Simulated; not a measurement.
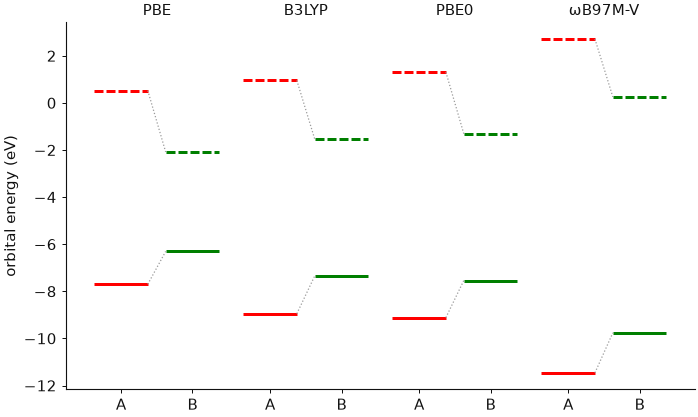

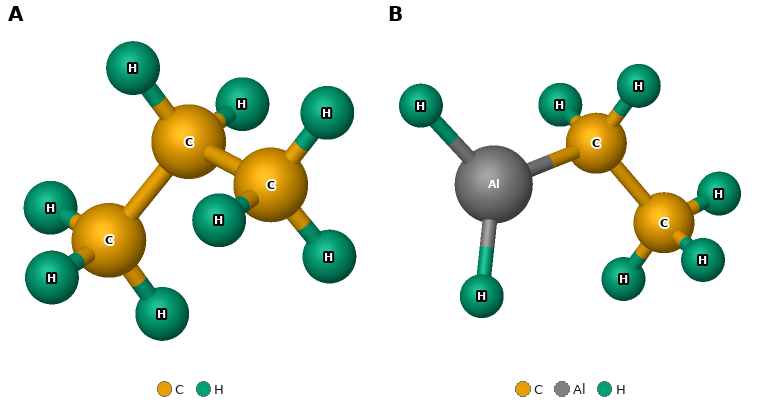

One change: A, C₃H₈ (SMILES CCC), becomes B, C₂H₇Al (SMILES C[CH2][AlH2]). CH₃ on C is replaced by AlH₂. HOMO (solid) and LUMO (dashed) computed in def2-TZVPP at PBE0-D4/def2-TZVP geometries, both minima by their frequencies, gas phase. Empty levels above zero depend strongly on the basis.

What does the change do to HOMO and LUMO?

Answer. PBE: the HOMO rises by 1.39 eV, the LUMO falls by 2.60 eV, and the separation goes from 8.22 to 4.22 eV. B3LYP: the HOMO rises by 1.60 eV, the LUMO falls by 2.49 eV, and the separation goes from 9.91 to 5.81 eV. PBE0: the HOMO rises by 1.58 eV, the LUMO falls by 2.61 eV, and the separation goes from 10.42 to 6.24 eV. ωB97M-V: the HOMO rises by 1.70 eV, the LUMO falls by 2.46 eV, and the separation goes from 14.17 to 10.02 eV.

Do the functionals agree on the effect?

Answer. They agree on the direction for both levels; the HOMO shift lies between 1.39 and 1.70 eV and the LUMO shift between −2.61 and −2.46 eV, while the separations themselves differ by up to 6.0 eV between functionals.
